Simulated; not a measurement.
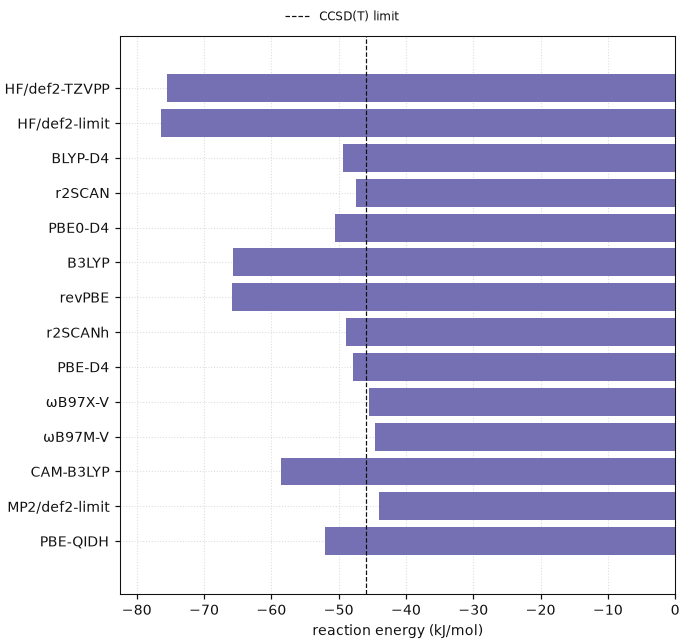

Electronic reaction energy of C₄H₆F₄ (CC(F)(F)CC(F)F) + H₂ ([H][H]) → C₂H₄F₂ (CC(F)F) + C₂H₄F₂ (CC(F)F) (SMILES in brackets) at several levels (functionals in def2-TZVPP unless a basis is named), isolated molecules at PBE0-D4 triple-zeta geometries, minima by their frequencies, no zero-point or thermal terms. The line is frozen-core CCSD(T) at the basis limit (MP2 extrapolated from triple and quadruple zeta, plus CCSD(T) less MP2 in a smaller set). PBE-QIDH holds a correlation term that converges slowly with the basis, so part of the distance to the limit is basis error. No dispersion term is added to r2SCAN, B3LYP, revPBE, r2SCANh, CAM-B3LYP and PBE-QIDH.

### What do zero-point energy and temperature add?

Zero-point change 23.8 kJ/mol; at 298.15 K and 1 bar the CCSD(T) limit plus thermal terms gives an enthalpy of reaction of −27.2 and a free energy of −44.1 kJ/mol (harmonic PBE0-D4 modes, ideal gas).

### Give the values.

```
         level  kJ/mol  less CCSD(T) limit
 HF/def2-TZVPP   −75.5               −29.6
 HF/def2-limit   −76.4               −30.4
       BLYP-D4   −49.4                −3.4
        r2SCAN   −47.4                −1.4
       PBE0-D4   −50.5                −4.5
         B3LYP   −65.6               −19.7
        revPBE   −65.8               −19.9
       r2SCANh   −49.0                −3.0
        PBE-D4   −47.8                −1.9
       ωB97X-V   −45.4                 0.5
       ωB97M-V   −44.6                 1.4
     CAM-B3LYP   −58.6               −12.6
MP2/def2-limit   −44.0                 2.0
      PBE-QIDH   −52.0                −6.0
 CCSD(T) limit   −45.9                 0.0
```

Caveats: one conformer of each flexible molecule.
